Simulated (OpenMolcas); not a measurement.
## CuCl: single-point calculation

System: CuCl, SMILES [Cl][Cu].
Method: CASPT2/pc-1 (OpenMolcas 26.06).

The geometry comes from this level: PBE0-D4/def2-TZVP.

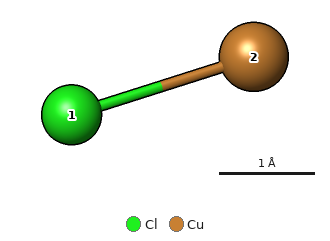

**Figure 1.** The structure (ball-and-stick view, seen at an oblique angle; atoms are numbered from 1 in the order of the input). Sticks mark near contacts.

## Results in brief

- outcome: converged
- total energy: −2098.852252 hartree
- CASSCF energy: −2098.449652 hartree
- basis functions: 49
- hardware: 1 thread of Intel Xeon @ 2.50GHz (Skylake/Cascade Lake), 16 GiB of memory available, shared host
- wall time: 14 s
- peak memory: 0.38 GiB

## Input
```
* ClCu CASPT2
&GATEWAY
Coord=struct.xyz
Basis=pc-1
Group=NoSym
&SEWARD
&RASSCF
FileOrb=$CurrDir/step2.RasOrb
Spin=1
Nactel=10 0 0
Inactive=18
Ras2=10
OrbListing=Nothing
OrbAppear=Compact
&CASPT2
Imaginary=0.2
```

## File struct.xyz
```
2

Cl     0.898300    -0.345200     0.446400
Cu    -0.868800     0.285000    -0.442400
```

Launched with:
```bash
export MOLCAS_MEM=1860
pymolcas step3.inp > step3.log
```

## Log
```
--- Start Module: gateway ---

                                              &GATEWAY

                       available to each process: 1.9 GB of memory, 1 thread

++    Symmetry information:
      ---------------------

                    Character Table for C1

                             E
                    a        1  x, y, xy, Rz, z, xz, Ry, yz, Rx, I
--

++    Basis set information:
      ----------------------

      Basis set label: CL.PC-1.........

      Electronic valence basis set:
      ------------------
      Associated Effective Charge  17.000000 au
      Associated Actual Charge     17.000000 au
      Nuclear Model: Point charge

      Shell  nPrim  nBasis  Cartesian Spherical Contaminant
         s      11       4        X
         p       8       3        X
         d       1       1                 X

      Basis set label: CU.PC-1.........

      Electronic valence basis set:
      ------------------
      Associated Effective Charge  29.000000 au
      Associated Actual Charge     29.000000 au
      Nuclear Model: Point charge

      Shell  nPrim  nBasis  Cartesian Spherical Contaminant
         s      12       5        X
         p       9       3        X
         d       6       2                 X
         f       1       1                 X
--

++    Molecular structure info:
      -------------------------

                    ************************************************
                    **** Cartesian Coordinates / bohr, angstrom ****
                    ************************************************

     Center  Label                x              y              z                     x              y              z
        1      CL1              1.697541      -0.652333       0.843574              0.898300      -0.345200       0.446400
        2      CU2             -1.641794       0.538572      -0.836015             -0.868800       0.285000      -0.442400
--

            Nuclear Potential Energy            125.66707726 au

--- Stop Module: gateway /rc=_RC_ALL_IS_WELL_ ---

--- Start Module: seward ---

                                              &SEWARD

                       available to each process: 1.9 GB of memory, 1 thread

               SEWARD will generate:
                  Multipole Moment integrals up to order  2
                  Kinetic Energy integrals
                  Nuclear Attraction integrals (point charge)
                  One-Electron Hamiltonian integrals
                  Velocity integrals
                  Orbital angular momentum around ( -0.4490   0.1132  -0.2361 )
                  Velocity quadrupole around ( -0.4490   0.1132  -0.2361 )
                  Two-Electron Repulsion integrals

                   Integrals are discarded if absolute value <: 1.00E-14
                   Integral cutoff threshold is set to       <: 1.00E-16

            Nuclear Potential Energy            125.66707726 au

      Basis set specifications :
      Symmetry species         a
      Basis functions           49

--- Stop Module: seward /rc=_RC_ALL_IS_WELL_ ---
--- Module seward spent 1 second ---

--- Start Module: rasscf ---

                                              &RASSCF

                       available to each process: 1.9 GB of memory, 1 thread

      Header of the ONEINT file:
      --------------------------

      OrdInt status: non-squared

      Cartesian coordinates in angstrom:
      -----------------------------------------------------
      No.  Label        X            Y            Z
      -----------------------------------------------------
       1   CL1        0.89830000  -0.34520000   0.44640000
       2   CU2       -0.86880000   0.28500000  -0.44240000
      -----------------------------------------------------
      Nuclear repulsion energy =  125.66707726

++    Wave function specifications:
      -----------------------------

      Number of closed shell electrons          36
      Number of electrons in active shells      10
      Max number of holes in RAS1 space          0
      Max nr of electrons in RAS3 space          0
      Number of inactive orbitals               18
      Number of active orbitals                 10
      Number of secondary orbitals              21
      Spin quantum number                      0.0
      State symmetry                             1
--

++    Orbital specifications:
      -----------------------

      Symmetry species                           1
                                                 a
      Frozen orbitals                            0
      Inactive orbitals                         18
      Active orbitals                           10
      RAS1 orbitals                              0
      RAS2 orbitals                             10
      RAS3 orbitals                              0
      Secondary orbitals                        21
      Deleted orbitals                           0
      Number of basis functions                 49
--

++    CI expansion specifications:
      ----------------------------

      Number of CSFs                         19404
      Number of spin combinations            31878
      Number of determinants                 63504
      Number of root(s) required                 1
      Root chosen for geometry opt.              1
      CI root used                               1

      highest root included in the CI            1
      max. size of the explicit Hamiltonian    200
--

++    Optimization specifications:
      ----------------------------

      RASSCF algorithm: Conventional
      Maximum number of macro iterations       200
      Maximum number of SX iterations          100
      Threshold for RASSCF energy            1.000E-08
      Threshold for max MO rotation          1.000E-01
      Threshold for max BLB element          1.000E-04
      Level shift parameter                  5.000E-01
      Make Quasi-Newton update
--

      The MO-coefficients are taken from the file:
      step2.RasOrb
      Title: RASSCF average (pseudo-natural) orbitals

      Total molecular charge    0.00

      ************************************************************************************************************************
      *                                            Wave function control section                                             *
      ************************************************************************************************************************

                                         RASSCF iterations: Energy and convergence statistics
                                         ----------------------------------------------------

          iter iter root      energy       change     param      element    value   shift minimum  type update hh:mm:ss
 Nr of preliminary CI iterations:   4
      Total energies have been shifted. Add                -2000.00 au
        1   1    5    1   -98.44965209    0.00E+00  -1.01E-04   10  26 1 -2.42E-05   0.09   0.00    SX    NO    0:00:00
        2   1    5    1   -98.44965209   -1.93E-09  -3.97E-05   20  31 1  4.59E-06   0.09   0.00    SX    NO    0:00:00
        3   1    4    1   -98.44965210   -2.94E-10  -2.30E-05   18  29 1 -2.68E-06   0.09   0.00    SX    NO    0:00:00
        4   4    5    1   -98.44965221   -1.17E-07* -9.84E-05   10  26 1  2.09E-05   0.09   0.00    SX    NO    0:00:00
        5   1    4    1   -98.44965221   -1.08E-09  -4.67E-05   18  49 1 -4.24E-06   0.09   1.31    QN   YES    0:00:00
      Convergence after  5 iterations
        6   1    4    1   -98.44965221   -1.30E-10  -4.67E-05   21  34 1  2.04E-06   0.09   1.31    QN   YES    0:00:00

      ************************************************************************************************************************
                                                      Wave function printout:
                       occupation of active orbitals, and spin coupling of open shells (u,d: Spin up or down)
      ************************************************************************************************************************

      Note: transformation to natural orbitals
      has been made, which may change the order of the CSFs.

      printout of CI-coefficients larger than  0.05 for root  1
      energy=   -2098.449652
      conf/sym  1111111111     Coeff  Weight
             1  2222200000  -0.98130 0.96295
           176  2202200002   0.05104 0.00260
           255  222uud00d0   0.05707 0.00326
           269  22u2u0d00d   0.05513 0.00304
           300  22uu200d0d  -0.05520 0.00305

      Natural orbitals and occupation numbers for root  1
      sym 1:   1.997569   1.999923   1.975146   1.976059   1.976070   0.013635   0.015261   0.015342   0.013635   0.017361

      ************************************************************************************************************************
      *                                                    Final results                                                     *
      ************************************************************************************************************************

++    Final optimization conditions:
      ------------------------------

      Average CI energy                           -2098.44965221
      RASSCF energy for state  1                  -2098.44965221
      Super-CI energy                                -0.00000000
      RASSCF energy change                            0.00000000
      Max change in MO coefficients               4.634E-05
      Max non-diagonal density matrix element    -4.671E-05
      Maximum BLB matrix element                  2.042E-06
      (orbital pair  21,  34 in symmetry   1)
      Norm of electronic gradient            5.805E-06
--

      Final state energy(ies):
      ------------------------

::    RASSCF root number  1 Total energy:  -2098.44965221
      Von Neumann Entropy (Root   1) =  0.31909

      Mulliken population analysis for root number:  1
      -----------------------------------------------

++    Molecular charges:
      ------------------

      Mulliken charges per centre
      ---------------------------

                CL1     CU2
      Total   17.5724 28.4276

      N-E     -0.5724  0.5724

      Total electronic charge=   46.000000

      Total            charge=   -0.000000
--

      Expectation values of various properties for root number:  1
      -----------------------------------------------------------

++    Molecular properties:
      ---------------------

      Charge (e):
                      =   -0.0000
      Dipole Moment (debye):
      Origin of the operator (angstrom)=   -0.2376    0.0599   -0.1249
                   X= -5.6472E+00               Y=  2.0140E+00               Z= -2.8404E+00           Total=  6.6343E+00
      Quadrupole Moment (debye*angstrom):
      Origin of the operator (angstrom)=   -0.2376    0.0599   -0.1249
                  XX= -2.4723E+01              XY=  6.9388E-02              XZ= -9.7882E-02              YY= -2.4554E+01
                  YZ=  3.4905E-02              ZZ= -2.4578E+01
      In traceless form (debye*angstrom)
                  XX= -1.5760E-01              XY=  1.0408E-01              XZ= -1.4682E-01              YY=  9.7140E-02
                  YZ=  5.2358E-02              ZZ=  6.0460E-02
--

      Average orbitals are written to the RASORB file
      Natural orbitals for root   1 are written to the RASORB.1 file
      Spin density orbitals for root   1 are written to the SPDORB.1 file

--- Stop Module: rasscf /rc=_RC_ALL_IS_WELL_ ---
--- Module rasscf spent 2 seconds ---

--- Start Module: caspt2 ---

                                              &CASPT2

                       available to each process: 1.9 GB of memory, 1 thread

++    Wave function specifications:
      -----------------------------

      Number of closed shell electrons          14
      Number of electrons in active shells      10
      Max number of holes in RAS1 space          0
      Max number of electrons in RAS3 space      0
      Number of inactive orbitals                7
      Number of active orbitals                 10
      Number of secondary orbitals              21
      Spin quantum number                      0.0
      State symmetry                             1
      Number of CSFs                         19404
      Number of CASSCF root(s) available         1
      CASPT2 state passed to geometry opt.       1
      A file JOBMIX will be created
      This is a CASSCF or RASSCF reference function
--

++    Orbital specifications:
      -----------------------

      Symmetry species                           1
                                                 a
      Frozen orbitals                           11
      Inactive orbitals                          7
      Active orbitals                           10
      Secondary orbitals                        21
      Deleted orbitals                           0
      Number of basis functions                 49
--

++    CASPT2 specifications:
      ----------------------

      Type of calculation                        SS-CASPT2
      Fock operator                              state-specific
      IPEA shift                                 0.25
      Real shift                                 0.00
      Imaginary shift                            0.20
      The input orbitals will be transformed to quasi-canonical
--

--------------------------------------------------------------------------------
 Estimated memory requirements:
  POLY3 :                  3551880
  RHS:                      795388
  SIGMA :                   367600
  PRPCTL:                        0
 Available workspace:    232438219

++ CASPT2 computation for group   1

********************************************************************************
 Multi-State initialization phase begins for group   1
--------------------------------------------------------------------------------
********************************************************************************
 Compute H0 matrices for state    1
--------------------------------------------------------------------------------
--------------------------------------------------------------------------------
 H0 matrices have been computed.

********************************************************************************
  CASPT2 EQUATION SOLUTION
--------------------------------------------------------------------------------

  Total nr of CASPT2 parameters:
   Before reduction:      134078
   After  reduction:      133651

 Variance of |WF0>:       2.4432163637

 The contributions to the second order correlation energy in atomic units.
-----------------------------------------------------------------------------------------------------------------------------
  IT.      VJTU        VJTI        ATVX        AIVX        VJAI        BVAT        BJAT        BJAI        TOTAL       RNORM
-----------------------------------------------------------------------------------------------------------------------------
   1    -0.000396   -0.000170   -0.015172   -0.010852   -0.007554   -0.052926   -0.092595   -0.219561   -0.399226    0.014666
   2    -0.000412   -0.000182   -0.015341   -0.010951   -0.007604   -0.053396   -0.093429   -0.220028   -0.401342    0.002777
   3    -0.000413   -0.000182   -0.015350   -0.010958   -0.007596   -0.053406   -0.093404   -0.219988   -0.401297    0.000626
   4    -0.000414   -0.000182   -0.015344   -0.010958   -0.007594   -0.053397   -0.093369   -0.219972   -0.401229    0.000125
   5    -0.000414   -0.000182   -0.015344   -0.010957   -0.007595   -0.053397   -0.093369   -0.219974   -0.401230    0.000027
   6    -0.000414   -0.000182   -0.015344   -0.010957   -0.007595   -0.053397   -0.093370   -0.219974   -0.401232    0.000006
   7    -0.000414   -0.000182   -0.015344   -0.010957   -0.007595   -0.053397   -0.093370   -0.219974   -0.401232    0.000001
-----------------------------------------------------------------------------------------------------------------------------

  FINAL CASPT2 RESULT:

      Reference energy:       -2098.4496522134
      E2 (Non-variational):      -0.4012321032
      Shift correction:          -0.0013671993
      E2 (Variational):          -0.4025993024
      Total energy:           -2098.8522515158
      Residual norm:              0.0000003009
      Reference weight:           0.90571

      Contributions to the CASPT2 correlation energy
      Active & Virtual Only:         -0.0687404537
      One Inactive Excited:          -0.1047406588
      Two Inactive Excited:          -0.2277509907

++ Denominators, etc.
--------------------------------------------------------------------------------------------------------------
 Report on small energy denominators, large coefficients, and large energy contributions.
CASE  SYMM ACTIVE-MIX  NON-ACTIVE INDICES          DENOMINATOR     RHS VALUE       COEFFICIENT     CONTRIBUTION
BVATP    1  Mu1.0003  Se1.035 Se1.035               2.31804612     -0.07167001      0.03069805     -0.00220013
BVATP    1  Mu1.0002  Se1.036 Se1.035               2.30414579      0.06536497     -0.02817331     -0.00184155
BVATP    1  Mu1.0001  Se1.036 Se1.036               2.30127676     -0.06455921      0.02786795     -0.00179913
BVATP    1  Mu1.0010  Se1.040 Se1.040               3.60280816      0.10060262     -0.02986766     -0.00300476
BVATM    1  Mu1.0003  Se1.035 Se1.033               2.25184766      0.05691998     -0.02535234     -0.00144305
BVATM    1  Mu1.0001  Se1.036 Se1.035               2.29947577     -0.08006089      0.03458662     -0.00276904
BJATP    1  Mu1.0004  In1.017 Se1.040 Se1.037       3.31119439      0.10145080     -0.03181184     -0.00322734
BJATP    1  Mu1.0004  In1.016 Se1.040 Se1.038       3.31119919      0.10147576     -0.03181968     -0.00322893
BJATP    1  Mu1.0004  In1.015 Se1.040 Se1.039       3.49457791      0.09306586     -0.02819421     -0.00262392
BJATM    1  Mu1.0004  In1.018 Se1.040 Se1.033       3.01274994     -0.10399444      0.03591681     -0.00373515
BJATM    1  Mu1.0004  In1.017 Se1.040 Se1.037       3.31119439      0.14298501     -0.04492537     -0.00642365
BJATM    1  Mu1.0004  In1.016 Se1.040 Se1.038       3.31119919      0.14306776     -0.04495141     -0.00643110
BJATM    1  Mu1.0004  In1.015 Se1.040 Se1.039       3.49457791      0.13074641     -0.03965571     -0.00518484
BJATM    1  Mu1.0004  In1.018 Se1.041 Se1.040       3.49772231     -0.08861270      0.02622100     -0.00232351
BJAIP    1  Se1.039 In1.015 Se1.039 In1.015         3.38640348      0.10399239     -0.03198516     -0.00332621
BJAIP    1  Se1.038 In1.015 Se1.039 In1.016         3.20302476      0.10349462     -0.03297213     -0.00341244
BJAIP    1  Se1.038 In1.016 Se1.038 In1.016         3.01964603      0.12279544     -0.04061805     -0.00498771
BJAIP    1  Se1.037 In1.015 Se1.039 In1.017         3.20301996      0.10352313     -0.03298135     -0.00341433
BJAIP    1  Se1.037 In1.016 Se1.038 In1.017         3.01964123      0.11669731     -0.03860169     -0.00450471
BJAIP    1  Se1.037 In1.017 Se1.037 In1.017         3.01963643      0.12280208     -0.04062029     -0.00498826
BJAIP    1  Se1.033 In1.015 Se1.039 In1.018         2.90457551     -0.07190570      0.02529052     -0.00181853
BJAIP    1  Se1.033 In1.016 Se1.038 In1.018         2.72119678     -0.08543395      0.03152596     -0.00269339
BJAIP    1  Se1.033 In1.017 Se1.037 In1.018         2.72119198     -0.08544096      0.03152857     -0.00269383
BJAIM    1  Se1.038 In1.015 Se1.038 In1.016         3.20302476     -0.14699435      0.04688189     -0.00689137
BJAIM    1  Se1.037 In1.015 Se1.038 In1.017         3.20301996     -0.14708856      0.04691202     -0.00690022
BJAIM    1  Se1.037 In1.016 Se1.037 In1.017         3.01964123     -0.18099089      0.05987173     -0.01083624
BJAIM    1  Se1.047 In1.016 Se1.047 In1.017        12.50972072      0.30956969     -0.02474001     -0.00765876
BJAIM    1  Se1.033 In1.015 Se1.038 In1.018         2.90457551      0.10813173     -0.03783211     -0.00409085
BJAIM    1  Se1.039 In1.015 Se1.040 In1.018         3.38954788      0.09074910     -0.02723586     -0.00247163
BJAIM    1  Se1.046 In1.015 Se1.048 In1.018        12.51631951     -0.25092384      0.02004462     -0.00502967
BJAIM    1  Se1.033 In1.016 Se1.037 In1.018         2.72119678      0.10649279     -0.03891078     -0.00414372
BJAIM    1  Se1.038 In1.016 Se1.040 In1.018         3.20616915      0.08656812     -0.02694808     -0.00233284
BJAIM    1  Se1.033 In1.017 Se1.036 In1.018         2.72119198      0.10649072     -0.03891003     -0.00414356
BJAIM    1  Se1.037 In1.017 Se1.040 In1.018         3.20616435      0.08656563     -0.02694731     -0.00233271
--

   (Skipping property calculation,
    use PROP keyword to activate)
--

  Total CASPT2 energies:
::    CASPT2 Root  1     Total energy:  -2098.85225152

  A NEW JOBIPH FILE NAMED 'JOBMIX' IS PREPARED.
********************************************************************************
--- Stop Module: caspt2 /rc=_RC_ALL_IS_WELL_ ---
--- Module caspt2 spent 9 seconds ---

.##################.
.# Happy landing! #.
.##################.

    Timing: Wall=13.61 User=12.73 System=0.80
```
